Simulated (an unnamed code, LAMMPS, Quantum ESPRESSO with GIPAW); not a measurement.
# From 29Si NMR to local structure in P4Si3Ca10O26

The model is a phosphosilicate glass of 43 atoms, P4Si3Ca10O26, relaxed by DFT. Its 29Si parameters were calculated by GIPAW (PBE, shifts against TMS).

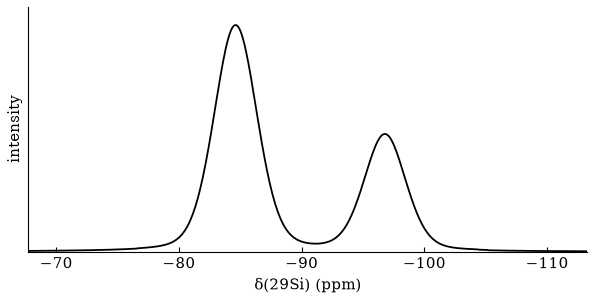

Simulated spectrum: 29Si MAS at 20 kHz, 9.4 T (79.6 MHz), lines broadened by 4 ppm; rigid lattice, with dipolar and J couplings left out. Well-separated maxima, weaker and overlapping ones left out (ppm: height): -84.6: 1.00, -96.8: 0.52.

```
line  δ_iso (ppm)  span on the shift scale (ppm)
   1        -84.2                           46.8
   2        -85.0                           78.4
   3        -96.8                           64.2
```

Q: Sort the Si atoms by their surroundings.

In the model: Q1: lines 1, 2; Q3: line 3. The classes stand apart in shift.

```
atom  surroundings         further  mean bond (Å)  bridge angle (°)  δ_iso (ppm)
 Si5            Q1       next 1 Si          1.647               138        -84.2
 Si6            Q1       next 1 Si          1.662               142        -85.0
 Si7            Q3  next 1 P, 2 Si          1.649               141        -96.8
```

The mean 29Si shift falls with the number of bridging anions, by 6 ppm per bridge from Q1 to Q3, the order on which Qn assignments rest, though with so few atoms angles weigh in as well. A cell this small, quenched at 50 K/ps, samples local units but gives no reliable shares of them. With so few bridging anions this composition lies at or beyond the edge of glass formation, so the cell is a disordered model more than a glass that can be cast. The response used a single k-point, (¼, ¼, ¼). In tests on three oxide cells of about 25 atoms that left errors of 1 to 3.5 ppm on Si and Al, under 1 ppm on B, Li and H and 5 to 12 ppm on O (r.m.s., against a shifted 2×2×2 mesh); other nuclei were not tested. Spans missed by up to 10 ppm on Si and Al and by tens of ppm on O, so none are given for anions. The reference line of 29Si has a scatter of 1.4 ppm.

Wall times in the study that this comes from, which may hold more runs than are used here (PBE, Ca10Si3P4O26, 43 atoms, k-mesh 1×1×1, cutoff 50 Ry), all on 4 MPI ranks of Arm Neoverse V1, shared host:

| program | run | wall time |
| --- | --- | --- |
| Quantum ESPRESSO's pw.x | SCF | 5.7 min |
| Quantum ESPRESSO's gipaw.x | NMR shieldings | 38 min |

Each time is that of one step. Some steps read the files of earlier runs, which need not all be listed here.

[Logs are printed without paths, hosts, clocks, repeated set-up lines and the standing remarks that a program may print on its own settings, such as how far it seeks lower states.]

[Hosts, paths, dates, database ids (printed as entryN), source tags and the programs' standing remarks are cut or masked in the printed files.]

[Where a shifted k mesh is named, it is that of the shielding runs; field gradients and relaxations by the unnamed code can have run on the unshifted mesh.]

[This study's Quantum ESPRESSO runs used a patched development version (8.0dev).]
